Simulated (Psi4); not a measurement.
Property calculation, with input and output: GeH3Br

The run: property calculation of GeH3Br. Method and program: PBE/def2-TZVP, RKS (Psi4 1.11).

The geometry comes from this level: PBE0-D4/def2-TZVP.

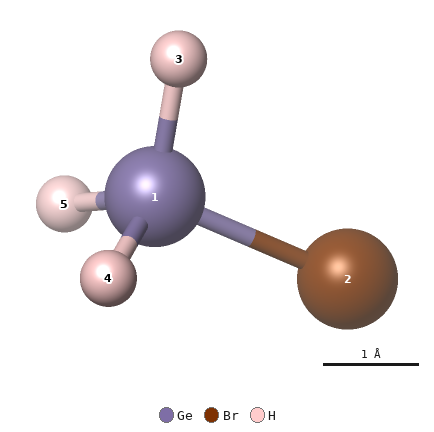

**Figure 1.** The structure (ball-and-stick view, seen at a tilt; atoms are numbered from 1 in the order of the input). Sticks mark near contacts. Bond lengths as drawn: Br–Ge 2.31 Å and Ge–H 1.53 Å.

## Key numbers

| quantity | value |
| --- | --- |
| outcome | converged |
| total energy | −4652.284942 hartree |
| basis functions | 114 |
| HOMO | −6.99 eV |
| LUMO | −1.51 eV |
| dipole moment | 1.78 D |
| hardware | 1 thread of Intel Xeon @ 2.70GHz, 189 GiB of memory available, shared host |
| wall time | 8.4 s |
| peak memory | 0.58 GiB |

## Notes

Settings noted for this run: grid set to [25, 50] (from [15, 26]). These settings are looser than, or depart from, a standard set-up, so the numbers are not reference values for this system.

## Input (calc.in)
```
memory 1600 mb

molecule geom {
  Ge     0.139040     0.013690    -0.129150
  Br    -1.548450    -0.152490     1.438270
  H      0.128210     1.452190    -0.655100
  H     -0.172230    -0.995930    -1.238090
  H      1.453450    -0.317450     0.584070
  symmetry c1
}

set basis def2-TZVP
set reference rks
set puream true
set scf_type pk
set dft_radial_points 25
set dft_spherical_points 50

e, wfn = energy('pbe', return_wfn=True)
oeprop(wfn, 'DIPOLE', 'QUADRUPOLE', 'MULLIKEN_CHARGES', 'LOWDIN_CHARGES')
```

Run as:
```bash
psi4 -n 1 calc.in calc.out
```

## Log
```
Psi4 1.11 release

   => Loading Basis Set <=

    Name: DEF2-TZVP
    Role: ORBITAL
    Keyword: BASIS

         ---------------------------------------------------------
                                   SCF
                              RKS Reference
                        1 Threads,   1525 MiB Core
         ---------------------------------------------------------

  ==> Geometry <==

    Molecular point group: c1
    Full point group: C1

    Geometry (in Angstrom), charge = 0, multiplicity = 1:

       Center              X                  Y                   Z               Mass
    ------------   -----------------  -----------------  -----------------  -----------------
         GE           0.848012926422     0.083510168036    -0.787674471425    73.921177761000
         BR          -0.839477073578    -0.082669831964     0.779745528575    78.918337600000
         H            0.837182926422     1.522010168036    -1.313624471425     1.007825032230
         H            0.536742926422    -0.926109831964    -1.896614471425     1.007825032230
         H            2.162422926422    -0.247629831964    -0.074454471425     1.007825032230

  Running in c1 symmetry.

  Rotational constants: A =      2.60402  B =      0.07849  C =      0.07849 [cm^-1]
  Rotational constants: A =  78066.52395  B =   2353.03063  C =   2353.03058 [MHz]
  Nuclear repulsion =  308.239791612824945

  Charge       = 0
  Multiplicity = 1
  Electrons    = 70
  Nalpha       = 35
  Nbeta        = 35

  ==> Algorithm <==

  SCF Algorithm Type is PK.
  DIIS enabled.
  MOM disabled.
  Fractional occupation disabled.
  Guess Type is SAD.
  Energy threshold   = 1.00e-06
  Density threshold  = 1.00e-06
  Integral threshold = 1.00e-12

  ==> Primary Basis <==

  Basis Set: DEF2-TZVP
    Blend: DEF2-TZVP
    Number of shells: 44
    Number of basis functions: 114
    Number of Cartesian functions: 128
    Spherical Harmonics?: true
    Max angular momentum: 3

  ==> DFT Potential <==

   => LibXC <=

    Version 7.1.2

   => Composite Functional: PBE <=

    PBE GGA Exchange-Correlation Functional

    Deriv               =              1
    GGA                 =           TRUE
    Meta                =          FALSE

    Exchange Hybrid     =          FALSE
    MP2 Hybrid          =          FALSE

   => Exchange Functionals <=

    1.0000     XC_GGA_X_PBE

   => Correlation Functionals <=

    1.0000     XC_GGA_C_PBE

   => LibXC Density Thresholds  <==

    XC_GGA_C_PBE:  1.00E-12
    XC_GGA_X_PBE:  1.00E-15

   => Molecular Quadrature <=

    Radial Scheme          =       TREUTLER
    Pruning Scheme         =           NONE
    Nuclear Scheme         =       TREUTLER

    Blocking Scheme        =         OCTREE
    BS radius alpha        =              1
    Pruning alpha          =              1
    Radial Points          =             25
    Spherical Points       =             50
    Total Points           =           6005
    Total Blocks           =             70
    Max Points             =            248
    Max Functions          =            113
    Weights Tolerance      =       1.00E-15

  ==> Integral Setup <==

  Using in-core PK algorithm.
   Calculation information:
      Number of atoms:                   5
      Number of AO shells:              44
      Number of primitives:             95
      Number of atomic orbitals:       128
      Number of basis functions:       114

      Integral cutoff                 1.00e-12
      Number of threads:                 1

  Performing in-core PK
  Using 42974580 doubles for integral storage.
  We computed 427383 shell quartets total.
  Whereas there are 490545 unique shell quartets.

  ==> DiskJK: Disk-Based J/K Matrices <==

    J tasked:                  Yes
    K tasked:                   No
    wK tasked:                  No
    Memory [MiB]:             1127
    Schwarz Cutoff:          1E-12

  Cached 100.0% of DFT collocation blocks in 0.017 [GiB].

  Minimum eigenvalue in the overlap matrix is 7.7467120492E-03.
  Reciprocal condition number of the overlap matrix is 1.6280268714E-03.
    Using symmetric orthogonalization.

  ==> Pre-Iterations <==

  SCF Guess: Superposition of Atomic Densities via on-the-fly atomic UHF (no occupation information).

   -------------------------
    Irrep   Nso     Nmo
   -------------------------
     A        114     114
   -------------------------
    Total     114     114
   -------------------------

  ==> Iterations <==

                        Total Energy        Delta E     RMS |[F,P]|

   @RKS iter SAD: -4647.88709413317429   -4.64789e+03   0.00000e+00
   @RKS iter   1: -4650.16074861590278   -2.27365e+00   3.15383e-02 DIIS/ADIIS
   @RKS iter   2: -4622.87152261738811    2.72892e+01   1.16351e-01 ADIIS
   @RKS iter   3: -4650.77035344585238   -2.78988e+01   2.92989e-02 DIIS/ADIIS
   @RKS iter   4: -4652.27094745712930   -1.50059e+00   1.47741e-03 DIIS/ADIIS
   @RKS iter   5: -4652.26823205923120    2.71540e-03   1.62441e-03 DIIS/ADIIS
   @RKS iter   6: -4652.28463274524711   -1.64007e-02   2.06977e-04 DIIS/ADIIS
   @RKS iter   7: -4652.28492382337117   -2.91078e-04   4.69588e-05 DIIS
   @RKS iter   8: -4652.28494170161503   -1.78782e-05   9.00726e-06 DIIS
   @RKS iter   9: -4652.28494235790822   -6.56293e-07   1.02358e-06 DIIS
   @RKS iter  10: -4652.28494236792540   -1.00172e-08   3.13183e-07 DIIS
  Energy and wave function converged.

  ==> Post-Iterations <==

   Electrons on quadrature grid:
      Ntotal   =   69.9984953772 ; deviation = -1.505e-03

    Orbital Energies [Eh]
    ---------------------

    Doubly Occupied:

       1A   -480.999885     2A   -397.087211     3A    -61.794449
       4A    -55.718874     5A    -55.715812     6A    -55.715807
       7A    -49.189551     8A    -43.811380     9A    -43.809677
      10A    -43.809671    11A     -8.399596    12A     -6.277873
      13A     -6.267967    14A     -6.267952    15A     -5.996865
      16A     -4.217660    17A     -4.212126    18A     -4.212122
      19A     -2.481597    20A     -2.477577    21A     -2.477565
      22A     -2.471169    23A     -2.471078    24A     -1.126162
      25A     -1.122801    26A     -1.122761    27A     -1.119550
      28A     -1.119398    29A     -0.703826    30A     -0.517458
      31A     -0.336445    32A     -0.335940    33A     -0.326688
      34A     -0.256889    35A     -0.256805

    Virtual:

      36A     -0.055642    37A     -0.009667    38A      0.016307
      39A      0.016426    40A      0.132917    41A      0.134622
      42A      0.144318    43A      0.161056    44A      0.165976
      45A      0.167025    46A      0.220256    47A      0.235051
      48A      0.235483    49A      0.265106    50A      0.267123
      51A      0.361916    52A      0.362755    53A      0.382741
      54A      0.406506    55A      0.409796    56A      0.411682
      57A      0.486169    58A      0.507478    59A      0.513939
      60A      0.800685    61A      0.802322    62A      0.823113
      63A      0.827532    64A      0.907547    65A      0.909712
      66A      0.923309    67A      0.951773    68A      0.956017
      69A      1.069785    70A      1.095177    71A      1.100551
      72A      1.144028    73A      1.282142    74A      1.292220
      75A      1.350660    76A      1.351524    77A      1.413618
      78A      1.458998    79A      1.462265    80A      1.463830
      81A      1.489478    82A      1.547394    83A      1.547490
      84A      1.584790    85A      1.686640    86A      1.687297
      87A      1.757505    88A      1.759737    89A      1.770383
      90A      1.865452    91A      1.879532    92A      1.920625
      93A      1.935728    94A      2.225714    95A      2.229873
      96A      2.273518    97A      2.361245    98A      2.506572
      99A      2.508751   100A      2.594688   101A      2.599018
     102A      2.704935   103A      2.810220   104A      2.814798
     105A      3.852497   106A      3.897012   107A      3.903001
     108A      3.977287   109A      3.977620   110A      4.194294
     111A      4.200342   112A      4.512480   113A      5.401962
     114A      7.299584

    Final Occupation by Irrep:
              A
    DOCC [    35 ]
    NA   [    35 ]
    NB   [    35 ]

  @RKS Final Energy: -4652.28494236792540

   => Energetics <=

    Nuclear Repulsion Energy =            308.2397916128249449
    One-Electron Energy =               -7093.2990085246001399
    Two-Electron Energy =                2303.5059760345884570
    DFT Exchange-Correlation Energy =    -170.7317014907381463
    Empirical Dispersion Energy =           0.0000000000000000
    VV10 Nonlocal Energy =                  0.0000000000000000
    Total Energy =                      -4652.2849423679253960

Computation Completed

Properties will be evaluated at   0.000000,   0.000000,   0.000000 [a0]

Properties computed using the SCF density matrix

 Multipole Moments:

 ------------------------------------------------------------------------------------
     Multipole            Electronic (a.u.)      Nuclear  (a.u.)        Total (a.u.)
 ------------------------------------------------------------------------------------

 L = 1.  Multiply by 2.5417464519 to convert [e a0] to [Debye]
 Dipole X            :         -1.9269918            2.4397590            0.5127672
 Dipole Y            :         -0.1899363            0.2402820            0.0503458
 Dipole Z            :          1.7918512           -2.2661274           -0.4742763
 Magnitude           :                                                    0.7002877

 ------------------------------------------------------------------------------------

	total time  =          6 seconds =       0.10 minutes

Properties will be evaluated at   0.000000,   0.000000,   0.000000 [a0]
OEProp: No title given, name of density matrix used for the following properties is 'SCF density'

 Multipole Moments:

 ------------------------------------------------------------------------------------
     Multipole            Electronic (a.u.)      Nuclear  (a.u.)        Total (a.u.)
 ------------------------------------------------------------------------------------

 L = 1.  Multiply by 2.5417464519 to convert [e a0] to [Debye]
 Dipole X            :         -1.9269918            2.4397590            0.5127672
 Dipole Y            :         -0.1899363            0.2402820            0.0503458
 Dipole Z            :          1.7918512           -2.2661274           -0.4742763
 Magnitude           :                                                    0.7002877

 L = 2.  Multiply by 1.3450342976 to convert [e a0^2] to [Debye ang]
 Quadrupole XX       :       -217.9948780          190.4889264          -27.5059516
 Quadrupole XY       :        -17.5554350           17.6295759            0.0741410
 Quadrupole XZ       :        165.5856917         -166.2818058           -0.6961141
 Quadrupole YY       :        -41.4624474           13.2053756          -28.2570718
 Quadrupole YZ       :         16.3122972          -16.3751604           -0.0628632
 Quadrupole ZZ       :       -193.5572672          165.9195341          -27.6377330
 Traceless XX        :        -66.9900138           67.2843143            0.2943005
 Traceless YY        :        109.5424168         -109.9992364           -0.4568197
 Traceless ZZ        :        -42.5524030           42.7149221            0.1625191

 ------------------------------------------------------------------------------------
  Mulliken Charges: (a.u.)
   Center  Symbol    Alpha    Beta     Spin     Total
       1    GE    15.89430 15.89430  0.00000  0.21139
       2    BR    17.64339 17.64339  0.00000 -0.28678
       3     H     0.49012  0.49012  0.00000  0.01976
       4     H     0.49092  0.49092  0.00000  0.01816
       5     H     0.48127  0.48127  0.00000  0.03746

   Total alpha = 35.00000, Total beta = 35.00000, Total charge =  0.00000

  Lowdin Charges: (a.u.)
   Center  Symbol    Alpha    Beta     Spin     Total
       1    GE    15.94505 15.94505  0.00000  0.10990
       2    BR    17.47439 17.47439  0.00000  0.05121
       3     H     0.52720  0.52720  0.00000 -0.05440
       4     H     0.52729  0.52729  0.00000 -0.05458
       5     H     0.52607  0.52607  0.00000 -0.05213

  Total alpha = 35.00000, Total beta = 35.00000, Total charge =  0.00000

    Psi4 run time: 0:00:06.20
```

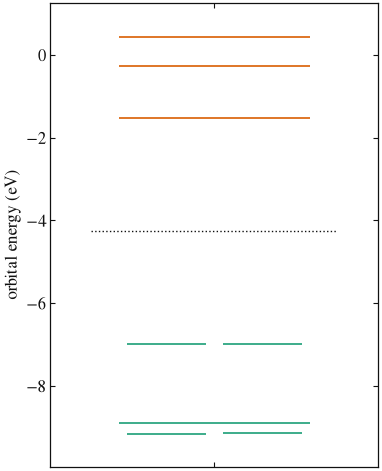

**Figure 2.** Orbital energies near the frontier; the dotted line parts filled from empty levels, and levels within 0.02 eV of each other stand side by side. Highest filled −6.99 eV, lowest empty −1.51 eV, 5.48 eV apart.
